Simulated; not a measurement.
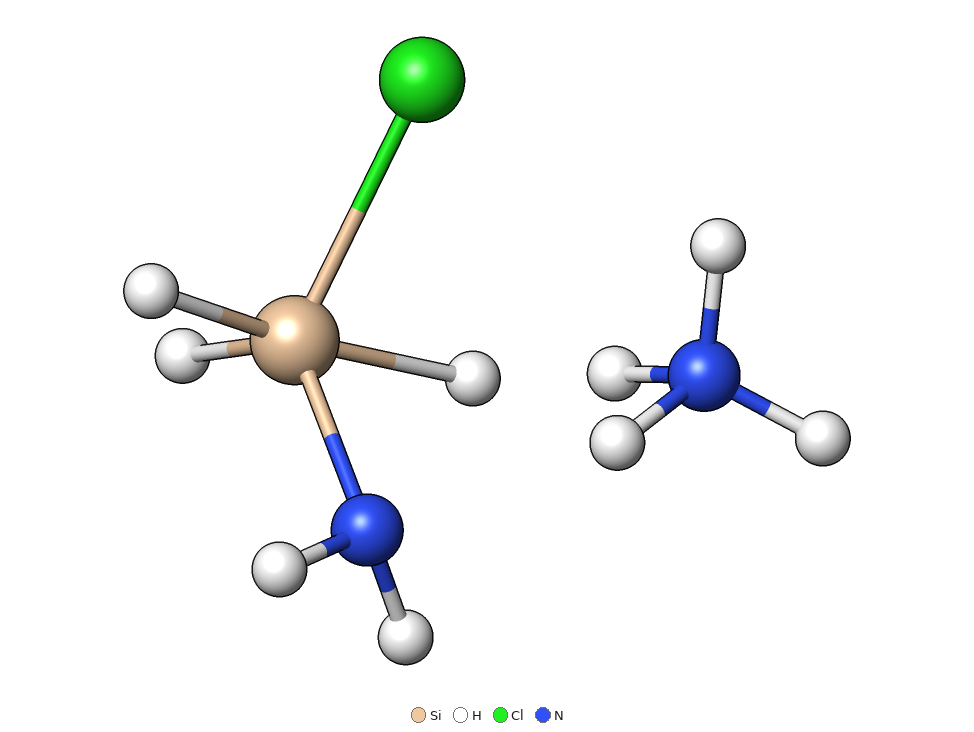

Sticks follow a distance rule. Harmonic vibrations computed with RKS PBE0-D4/def2-TZVP at a stationary point of the same level.

**How many imaginary frequencies does it have?**

A first-order saddle point: one imaginary frequency, 231i cm⁻¹.

**List the wavenumbers.**

33 modes: 231i, 130, 143, 255, 299, 347, 393, 409, 543, 553, 600, 650, 747, 811, 978, 1001, 1055, 1185, 1257, 1328, 1479, 1543, 1569, 1634, 1679, 2042, 2118, 2150, 3182, 3516, 3524, 3620, 3627 cm⁻¹.

Timing: the PBE0-D4/def2-TZVP vibrational analysis behind this (13 atoms in its input) took 95 s (wall time) on 8 threads of Arm Neoverse V1. The host was shared with other jobs. The program was a development build.
